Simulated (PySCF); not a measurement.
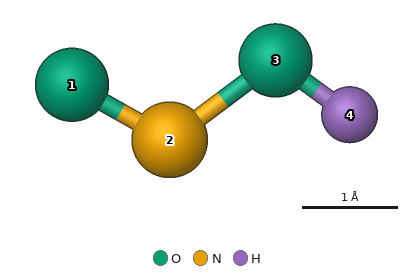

Figure 1. The input geometry (ball-and-stick view, seen on its broad side; atoms are numbered from 1 in the order of the input). Bond lengths as drawn: H–O 0.97 Å and N–O 1.18 to 1.39 Å.

## NHO$_{2}$: geometry relaxation

NHO$_{2}$ (nitrous acid), computed with SVWN5/def2-SVP, RKS (PySCF 2.14.0).

The geometry comes from this level: GFN2-xTB symmetrised. Figures and captions count atoms from 1; the log counts them from 0 in places.

**The input (run.py)**
```python
from pyscf import gto, dft, symm
from pyscf.hessian import thermo
from pyscf.geomopt.geometric_solver import kernel as optimise

mol = gto.M(
    atom='''
O      0.595097     0.023149     1.995953
N      0.395939    -0.840664    -0.052567
O     -0.882612     0.722764    -1.739412
H     -0.938283    -0.158019    -3.341654
''',
    max_memory=1860,
    verbose=3,
    basis='def2-svp',
    unit='bohr',
)

mf = dft.RKS(mol)
mf.xc = 'svwn'
mf.grids.level = 4
mf.conv_tol = 1e-10
converged, mol_eq = optimise(mf, maxsteps=80)
print('converged:', converged)
print(mol_eq.tostring())

mf.reset(mol_eq)
mol = mol_eq
mf.kernel()
e_tot = mf.e_tot
print('E(%s) = %.9f' % ('SVWN5', e_tot))
hess = mf.Hessian().kernel()
modes = thermo.harmonic_analysis(mol, hess)
thermo.dump_normal_mode(mol, modes)
symm.geom.TOLERANCE = 1e-3  # for the symmetry number
th = thermo.thermo(mf, modes['freq_au'], 298.15, 101325)
thermo.dump_thermo(mol, th)
```

Hardware: 1 thread of Arm Neoverse V1, 24 GiB of memory available, shared host.

Launch command:
```bash
OMP_NUM_THREADS=1 python run.py
```

**The program's output**
```
#|     Arguments passed to driver run_optimizer():      |#
customengine              <pyscf.geomopt.geometric_solver.PySCFEngine object>
maxiter                   80
----------------------------------------------------------
Custom engine selected.
Bonds will be generated from interatomic distances less than 1.20 times sum of covalent radii
12 internal coordinates being used (instead of 12 Cartesians)
Internal coordinate system (atoms numbered from 1):
Distance 1-2
Distance 2-3
Distance 3-4
Angle 1-2-3
Angle 2-3-4
Dihedral 1-2-3-4
Translation-X 1-4
Translation-Y 1-4
Translation-Z 1-4
Rotation-A 1-4
Rotation-B 1-4
Rotation-C 1-4
<class 'geometric.internal.Distance'> : 3
<class 'geometric.internal.Angle'> : 2
<class 'geometric.internal.Dihedral'> : 1
<class 'geometric.internal.TranslationX'> : 1
<class 'geometric.internal.TranslationY'> : 1
<class 'geometric.internal.TranslationZ'> : 1
<class 'geometric.internal.RotationA'> : 1
<class 'geometric.internal.RotationB'> : 1
<class 'geometric.internal.RotationC'> : 1
> ===== Optimization Info: ====
> Job type: Energy minimization
> Maximum number of optimization cycles: 80
> Initial / maximum trust radius (Angstrom): 0.100 / 0.300
> Convergence Criteria:
> Will converge when all 5 criteria are reached:
>  |Delta-E| < 1.00e-06
>  RMS-Grad  < 3.00e-04
>  Max-Grad  < 4.50e-04
>  RMS-Disp  < 1.20e-03
>  Max-Disp  < 1.80e-03
> === End Optimization Info ===

Geometry optimization cycle 1
Cartesian coordinates (Angstrom)
 Atom        New coordinates             dX        dY        dZ
   O   0.314912   0.012250   1.056213    0.000000  0.000000  0.000000
   N   0.209522  -0.444860  -0.027817   -0.000000  0.000000  0.000000
   O  -0.467058   0.382470  -0.920457    0.000000  0.000000  0.000000
   H  -0.496518  -0.083620  -1.768327    0.000000  0.000000  0.000000
converged SCF energy = -204.056198193868
--------------- RKS_Scanner gradients ---------------
         x                y                z
0 O     0.0071271160    -0.0015592628     0.0209596659
1 N    -0.0060523392     0.0086211074    -0.0060449071
2 O     0.0029008380    -0.0203154581    -0.0232057216
3 H    -0.0039769607     0.0132521817     0.0082886896
----------------------------------------------
cycle 1: E = -204.056198194  dE = -204.056  norm(grad) = 0.0431255
Step    0 : Gradient = 2.156e-02/3.098e-02 (rms/max) Energy = -204.0561981939
Hessian Eigenvalues: 2.30000e-02 5.00000e-02 5.00000e-02 ... 4.68873e-01 5.37911e-01 1.14880e+00

Geometry optimization cycle 2
Cartesian coordinates (Angstrom)
 Atom        New coordinates             dX        dY        dZ
   O   0.292699   0.026552   1.005885   -0.022213  0.014302 -0.050328
   N   0.212728  -0.467889  -0.054031    0.003206 -0.023028 -0.026214
   O  -0.468445   0.406739  -0.885661   -0.001387  0.024269  0.034796
   H  -0.476067  -0.099102  -1.726486    0.020451 -0.015482  0.041841
converged SCF energy = -204.05639952979
--------------- RKS_Scanner gradients ---------------
         x                y                z
0 O    -0.0090606022     0.0103277228    -0.0131855696
1 N     0.0061455512    -0.0159213294    -0.0054279410
2 O     0.0008533786     0.0068087220     0.0138004147
3 H     0.0020637666    -0.0012181435     0.0048139556
----------------------------------------------
cycle 2: E = -204.05639953  dE = -0.000201336  norm(grad) = 0.0308187
Step    1 : Displace = 4.655e-02/5.687e-02 (rms/max) Trust = 1.000e-01 (=) Grad = 1.541e-02/1.904e-02 (rms/max) E (change) = -204.0563995298 (-2.013e-04) Quality = 0.084
Hessian Eigenvalues: 2.30000e-02 5.00000e-02 5.00000e-02 ... 5.10216e-01 5.87243e-01 1.16437e+00

Geometry optimization cycle 3
Cartesian coordinates (Angstrom)
 Atom        New coordinates             dX        dY        dZ
   O   0.307811   0.010527   1.029866    0.015112 -0.016026  0.023980
   N   0.205618  -0.448072  -0.045502   -0.007110  0.019816  0.008529
   O  -0.474848   0.409164  -0.902896   -0.006402  0.002425 -0.017235
   H  -0.477686  -0.105284  -1.741765   -0.001619 -0.006182 -0.015280
converged SCF energy = -204.057680315853
--------------- RKS_Scanner gradients ---------------
         x                y                z
0 O    -0.0001794186     0.0009814753     0.0009814960
1 N    -0.0007216261    -0.0003077901    -0.0028645601
2 O     0.0006462164    -0.0000296565     0.0020980660
3 H     0.0002529000    -0.0006448439    -0.0002175211
----------------------------------------------
cycle 3: E = -204.057680316  dE = -0.00128079  norm(grad) = 0.0040159
Step    2 : Displace = 2.342e-02/3.261e-02 (rms/max) Trust = 2.328e-02 (-) Grad = 2.008e-03/2.970e-03 (rms/max) E (change) = -204.0576803159 (-1.281e-03) Quality = 0.930
Hessian Eigenvalues: 2.30000e-02 5.00000e-02 5.00000e-02 ... 5.10270e-01 5.93884e-01 1.18099e+00

Geometry optimization cycle 4
Cartesian coordinates (Angstrom)
 Atom        New coordinates             dX        dY        dZ
   O   0.308141   0.010544   1.031252    0.000331  0.000017  0.001387
   N   0.206495  -0.448346  -0.043298    0.000878 -0.000274  0.002205
   O  -0.474676   0.408158  -0.904312    0.000172 -0.001006 -0.001416
   H  -0.478978  -0.103991  -1.743829   -0.001292  0.001293 -0.002063
converged SCF energy = -204.057691037172
--------------- RKS_Scanner gradients ---------------
         x                y                z
0 O     0.0000570591     0.0003270531     0.0007247961
1 N    -0.0005518055     0.0003240149    -0.0013105915
2 O     0.0005438705    -0.0006993385     0.0006622726
3 H    -0.0000509654     0.0000473556    -0.0000790343
----------------------------------------------
cycle 4: E = -204.057691037  dE = -1.07213e-05  norm(grad) = 0.00199931
Step    3 : Displace = 2.143e-03/2.796e-03 (rms/max) Trust = 3.292e-02 (+) Grad = 9.997e-04/1.458e-03 (rms/max) E (change) = -204.0576910372 (-1.072e-05) Quality = 1.249
Hessian Eigenvalues: 2.30044e-02 4.99966e-02 5.00000e-02 ... 5.16352e-01 5.91975e-01 1.15197e+00

Geometry optimization cycle 5
Cartesian coordinates (Angstrom)
 Atom        New coordinates             dX        dY        dZ
   O   0.308444   0.010194   1.031562    0.000302 -0.000350  0.000310
   N   0.206740  -0.448433  -0.042383    0.000244 -0.000087  0.000915
   O  -0.475261   0.408808  -0.905156   -0.000585  0.000649 -0.000844
   H  -0.478817  -0.104144  -1.744042    0.000160 -0.000154 -0.000214
converged SCF energy = -204.057694222361
--------------- RKS_Scanner gradients ---------------
         x                y                z
0 O     0.0000857027    -0.0000544618     0.0001845253
1 N    -0.0002863354     0.0004168633    -0.0002649954
2 O     0.0002560938    -0.0004723207     0.0001003890
3 H    -0.0000573045     0.0001090012    -0.0000225262
----------------------------------------------
cycle 5: E = -204.057694222  dE = -3.18519e-06  norm(grad) = 0.000827507
Step    4 : Displace = 8.314e-04/1.251e-03 (rms/max) Trust = 4.655e-02 (+) Grad = 4.138e-04/5.710e-04 (rms/max) E (change) = -204.0576942224 (-3.185e-06) Quality = 1.314
Hessian Eigenvalues: 2.30258e-02 4.99744e-02 5.00000e-02 ... 5.16120e-01 6.55606e-01 1.13246e+00

Geometry optimization cycle 6
Cartesian coordinates (Angstrom)
 Atom        New coordinates             dX        dY        dZ
   O   0.308385   0.010067   1.031591   -0.000058 -0.000127  0.000028
   N   0.207028  -0.448630  -0.042083    0.000288 -0.000197  0.000299
   O  -0.475516   0.409463  -0.905493   -0.000255  0.000656 -0.000337
   H  -0.478653  -0.104407  -1.743837    0.000164 -0.000262  0.000205
converged SCF energy = -204.057694954272
--------------- RKS_Scanner gradients ---------------
         x                y                z
0 O     0.0000179159    -0.0000630272    -0.0000244141
1 N    -0.0000356852     0.0001252389     0.0000576900
2 O     0.0000392486    -0.0001025325    -0.0000450882
3 H    -0.0000232514     0.0000393821     0.0000091796
----------------------------------------------
cycle 6: E = -204.057694954  dE = -7.31911e-07  norm(grad) = 0.000203563
```

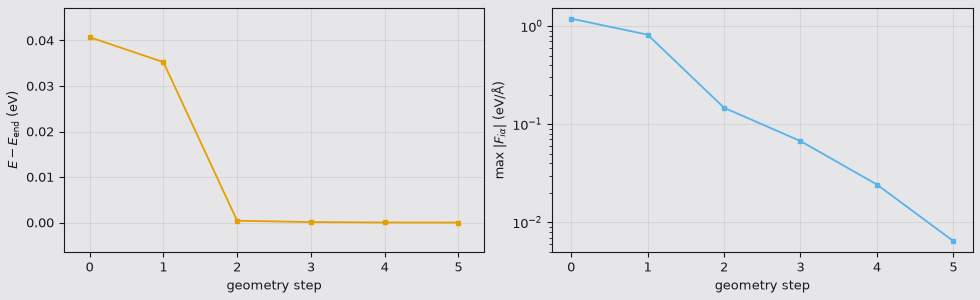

Figure 2. Progress of the relaxation, step by step (steps are counted from 0).

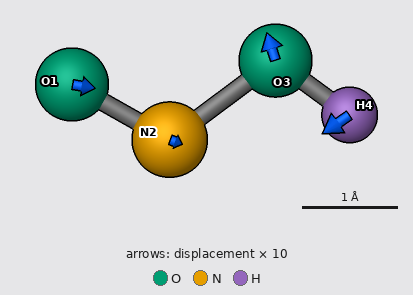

Figure 3. The starting structure with the displacements as blue arrows, magnified 10 times (ball-and-stick view, seen on its broad side). The two geometries are laid on each other by the best rigid fit. After 5 geometry steps the energy has fallen by 0.041 eV. Largest force component: 1.2 eV/Å at the start, 0.0064 eV/Å at the end. H4 moves most after the best rigid fit: 0.037 Å. Largest moves by element: H 0.037 Å, O 0.032 Å, N 0.015 Å. Among the contacts that change: O3–H4 0.968 → 0.983 Å, O1–N2 1.181 → 1.172 Å. Among the angles that change: N2–O3–H4 106.9° → 102.0°, O1–N2–O3 113.7° → 111.6°. (Atoms are counted from 1 in the order of the input.)

```
Step    5 : Displace = 4.875e-04/8.005e-04 (rms/max) Trust = 6.584e-02 (+) Grad = 1.018e-04/1.424e-04 (rms/max) E (change) = -204.0576949543 (-7.319e-07) Quality = 1.126
Hessian Eigenvalues: 2.30258e-02 4.99744e-02 5.00000e-02 ... 5.16120e-01 6.55606e-01 1.13246e+00
Converged! =D

converged: True
O           0.30838530        0.01006662        1.03159061
N           0.20702775       -0.44862987       -0.04208312
O          -0.47551594        0.40946319       -0.90549278
H          -0.47865320       -0.10440669       -1.74383737
converged SCF energy = -204.057694954272
E(SVWN5) = -204.057694954
Mode                                 0                   1                   2
Irrep
Freq [cm^-1]                      634.7579            645.2853            883.5256
Reduced mass [au]                   1.1666              8.7953              5.5453
Force const [Dyne/A]                0.2769              2.1578              2.5504
Char temp [K]                     913.2754            928.4219           1271.1966
Normal mode                   x     y     z       x     y     z       x     y     z
       0   O                -0.04 -0.02  0.01    0.06 -0.07  0.10    0.03 -0.05  0.03
       1   N                 0.06  0.03 -0.02    0.00  0.04  0.07   -0.11  0.16 -0.09
       2   O                 0.04  0.02 -0.01   -0.07  0.05 -0.16    0.05 -0.08  0.04
       3   H                -0.80 -0.39  0.24    0.10 -0.21 -0.01    0.17 -0.26  0.15
Mode                                 3                   4                   5
Irrep
Freq [cm^-1]                     1240.4670           1820.9887           3642.5711
Reduced mass [au]                   1.3119             12.2593              1.0666
Force const [Dyne/A]                1.1894             23.9513              8.3382
Char temp [K]                    1784.7559           2619.9974           5240.8489
Normal mode                   x     y     z       x     y     z       x     y     z
       0   O                -0.02  0.00 -0.07    0.01  0.07  0.15   -0.00  0.00  0.00
       1   N                 0.03 -0.04  0.01   -0.00 -0.10 -0.17    0.00 -0.00 -0.00
       2   O                -0.03  0.07  0.03   -0.01  0.02 -0.00   -0.00 -0.03 -0.05
       3   H                 0.43 -0.60  0.45    0.06 -0.09  0.05    0.00  0.50  0.83
temperature 298.1500 [K]
pressure 101325.00 [Pa]
Rotational constants [GHz] 96.69499 12.79897 11.30287
Symmetry number 1
Zero-point energy (ZPE) 0.02020 [Eh]   53040.001 [J/mol]
                           tot       elec      trans        rot        vib
Entropy [J/mol/K]       247.255      0.000    156.767     86.477      4.011
Cv [J/mol/K]             35.917      0.000     12.472     12.472     10.974
Cp [J/mol/K]             44.232      0.000     20.786     12.472     10.974
Internal energy [J/mol]                      3718.434   3718.434  53962.767
Internal energy [Eh]   -204.03431  -204.05769
Enthalpy [J/mol]                             6197.391   3718.434  53962.767
Enthalpy [Eh]          -204.03336
Gibbs free energy [J/mol]                  -40542.726 -22064.782  52766.941
Gibbs free energy [Eh] -204.06144
```

**Trajectory as extended XYZ (Å, eV, eV/Å), 6 frames, from step=0 to step=5**
```
4
Properties=species:S:1:pos:R:3:forces:R:3 step=0 energy=-5552.65202
O     0.3149    0.0123    1.0562   -0.3665   0.0802  -1.0778
N     0.2095   -0.4449   -0.0278    0.3112  -0.4433   0.3108
O    -0.4671    0.3825   -0.9205   -0.1492   1.0447   1.1933
H    -0.4965   -0.0836   -1.7683    0.2045  -0.6815  -0.4262
4
Properties=species:S:1:pos:R:3:forces:R:3 step=1 energy=-5552.65750
O     0.2927    0.0266    1.0059    0.4659  -0.5311   0.6780
N     0.2127   -0.4679   -0.0540   -0.3160   0.8187   0.2791
O    -0.4684    0.4067   -0.8857   -0.0439  -0.3501  -0.7096
H    -0.4761   -0.0991   -1.7265   -0.1061   0.0626  -0.2475
4
Properties=species:S:1:pos:R:3:forces:R:3 step=2 energy=-5552.69236
O     0.3078    0.0105    1.0299    0.0092  -0.0505  -0.0505
N     0.2056   -0.4481   -0.0455    0.0371   0.0158   0.1473
O    -0.4748    0.4092   -0.9029   -0.0332   0.0015  -0.1079
H    -0.4777   -0.1053   -1.7418   -0.0130   0.0332   0.0112
4
Properties=species:S:1:pos:R:3:forces:R:3 step=3 energy=-5552.69265
O     0.3081    0.0105    1.0313   -0.0029  -0.0168  -0.0373
N     0.2065   -0.4483   -0.0433    0.0284  -0.0167   0.0674
O    -0.4747    0.4082   -0.9043   -0.0280   0.0360  -0.0341
H    -0.4790   -0.1040   -1.7438    0.0026  -0.0024   0.0041
4
Properties=species:S:1:pos:R:3:forces:R:3 step=4 energy=-5552.69273
O     0.3084    0.0102    1.0316   -0.0044   0.0028  -0.0095
N     0.2067   -0.4484   -0.0424    0.0147  -0.0214   0.0136
O    -0.4753    0.4088   -0.9052   -0.0132   0.0243  -0.0052
H    -0.4788   -0.1041   -1.7440    0.0029  -0.0056   0.0012
4
Properties=species:S:1:pos:R:3:forces:R:3 step=5 energy=-5552.69275
O     0.3084    0.0101    1.0316   -0.0009   0.0032   0.0013
N     0.2070   -0.4486   -0.0421    0.0018  -0.0064  -0.0030
O    -0.4755    0.4095   -0.9055   -0.0020   0.0053   0.0023
H    -0.4787   -0.1044   -1.7438    0.0012  -0.0020  -0.0005
```

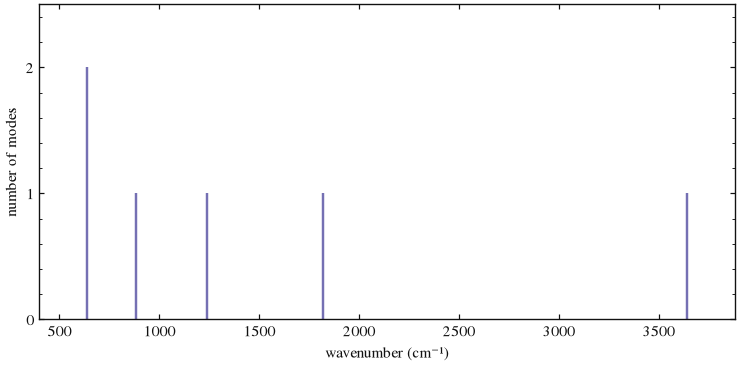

Figure 4. Harmonic vibrational wavenumbers from the force constants; neighbouring modes closer than 14 cm⁻¹ are counted in one stick. 6 modes from 635 to 3643 cm⁻¹, none imaginary.

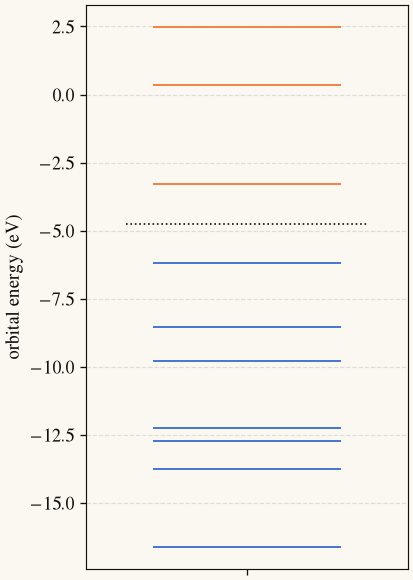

Figure 5. Orbital energies near the frontier; the dotted line parts filled from empty levels, and levels within 0.02 eV of each other stand side by side. Highest filled −6.19 eV, lowest empty −3.30 eV, 2.89 eV apart.

**Results in brief**

```csv
quantity,value
outcome,converged
total energy,−204.057695 hartree
basis functions,47
HOMO,−6.19 eV
LUMO,−3.30 eV
zero-point energy,0.020202 hartree
dipole moment,2.26 D
"wavenumbers, lowest and highest",635 and 3643 cm⁻¹
wall time,30 s
peak memory,0.43 GiB
```
